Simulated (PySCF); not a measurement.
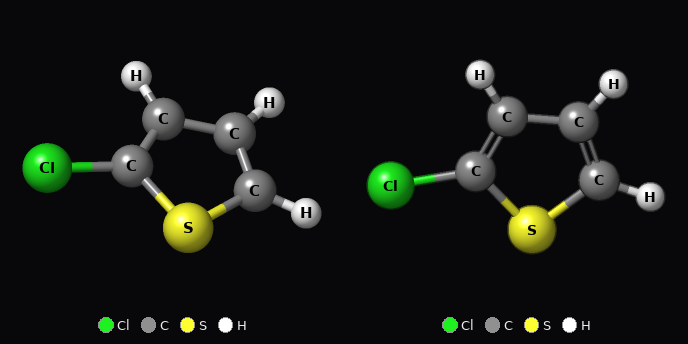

The same structure drawn twice, from different directions.

**Count the atoms of each element.**

C4H3ClS, 9 atoms: 4 carbon, 3 hydrogen, 1 chlorine and 1 sulfur.

**How many bonds of each kind are drawn?**

3 C–C, 3 C–H, 2 C–S, 1 C–Cl.

**Give the symmetry (Schoenflies symbol).**

Cs.

The parts below concern this one geometry. Atoms keep their numbers from picture to picture. The computed structure is the end point of a PBE0-D3(BJ)/def2-SVP optimisation. No frequency run is at hand to confirm it as a minimum.

**Geometry**

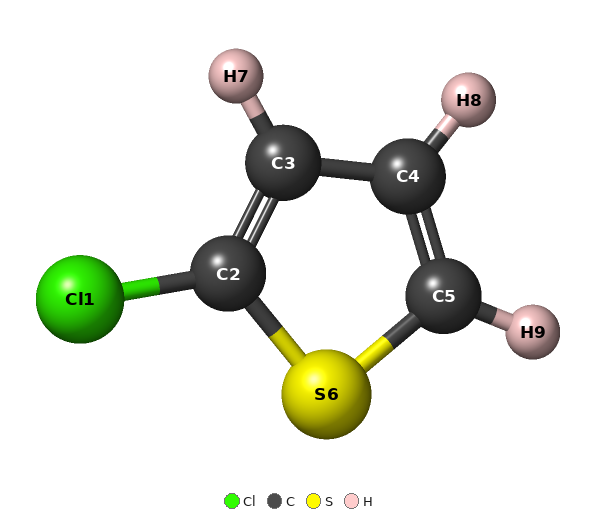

No frequency run is at hand to confirm it as a minimum.

Give these bond angles: Cl1–C2–C3, Cl1–C2–S6, C3–C2–S6, C2–C3–C4, C2–C3–H7, C4–C3–H7, C3–C4–C5, C3–C4–H8, C5–C4–H8, C4–C5–S6, C4–C5–H9, S6–C5–H9, C2–S6–C5.

| angle | degrees |
| --- | --- |
| Cl1–C2–C3 | 127.2 |
| Cl1–C2–S6 | 120.5 |
| C3–C2–S6 | 112.3 |
| C2–C3–C4 | 111.7 |
| C2–C3–H7 | 123.1 |
| C4–C3–H7 | 125.3 |
| C3–C4–C5 | 113.0 |
| C3–C4–H8 | 123.8 |
| C5–C4–H8 | 123.3 |
| C4–C5–S6 | 111.9 |
| C4–C5–H9 | 128.3 |
| S6–C5–H9 | 119.9 |
| C2–S6–C5 | 91.2 |

**Levels of theory compared**

No frequency run is at hand to confirm it as a minimum. Program: PySCF 2.14.0.

At this fixed geometry, give dipole (D), HOMO energy (eV) at these levels: B3LYP/pcSseg-2; B97-D/pcSseg-2; KT2/pcSseg-2; KT3/pcSseg-2; PBE0/pcSseg-2; mPW1PW91/pcSseg-2.

```
            level  dipole (D)  HOMO energy (eV)
   B3LYP/pcSseg-2        1.55             −6.57
   B97-D/pcSseg-2        1.49             −5.68
     KT2/pcSseg-2        1.50             −5.75
     KT3/pcSseg-2        1.49             −5.75
    PBE0/pcSseg-2        1.59             −6.79
mPW1PW91/pcSseg-2        1.59             −6.81
```

**Ring current**

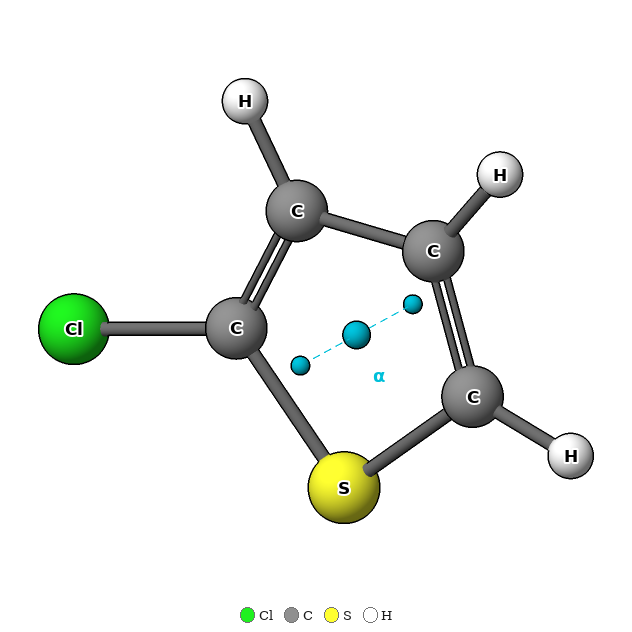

The small points mark where nucleus-independent chemical shifts (NICS) were computed: at the centre of each lettered ring and 1 Å above and below it. No frequency run is at hand to confirm it as a minimum. Properties computed with GIAO PBE0/pcSseg-2 NMR shielding, non-relativistic, gas phase (PySCF 2.14.0).

Give NICS(0), NICS(1) and the out-of-plane component NICS(1)zz for each ring (means of the two sides).

```csv
ring,members,NICS(0),NICS(1),NICS(1)zz
α,C4S,−12.6,−9.2,−25.1
```

Values in ppm.

**What do the values say about the ring currents?**

Ring α: diatropic, as in an aromatic ring. NICS is one index among several.

**NMR shielding**

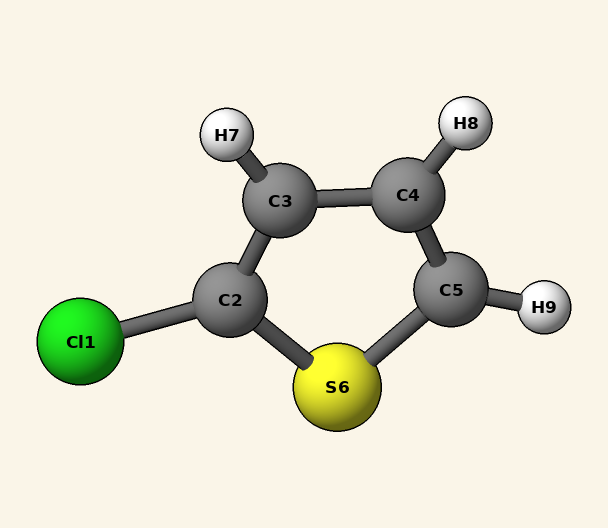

No frequency run is at hand to confirm it as a minimum. Properties computed with GIAO mPW1PW91/pcSseg-2 NMR shielding, non-relativistic, gas phase (PySCF 2.14.0). Principal shieldings σ11 ≤ σ22 ≤ σ33, span Ω = σ33 − σ11, skew κ = 3(σiso − σ22)/Ω.

Give the shielding tensors of the C atoms.

```tsv
atom	σ11	σ22	σ33	σiso	Ω	κ
C2	−53.4	59.0	92.0	32.5	145.3	−0.55
C3	−34.5	41.3	137.9	48.2	172.4	0.12
C4	−37.0	34.1	148.5	48.5	185.5	0.23
C5	−43.4	50.4	137.8	48.3	181.2	−0.04
```

Shieldings and span in ppm.

Wall times with 9 atoms in the input: PBE0/pcSseg-2 NMR shielding, 29 s; mPW1PW91/pcSseg-2 NMR shielding, 29 s; B3LYP/pcSseg-2 NMR shielding, 30 s; PBE0-D3(BJ)/def2-SVP geometry optimisation, 33 s; B97-D/pcSseg-2 NMR shielding, 43 s; KT3/pcSseg-2 NMR shielding, 44 s; KT2/pcSseg-2 NMR shielding, 46 s. They ran on one thread of Arm Neoverse V1. Each time covers all that its run computed. The hosts were shared with other jobs.
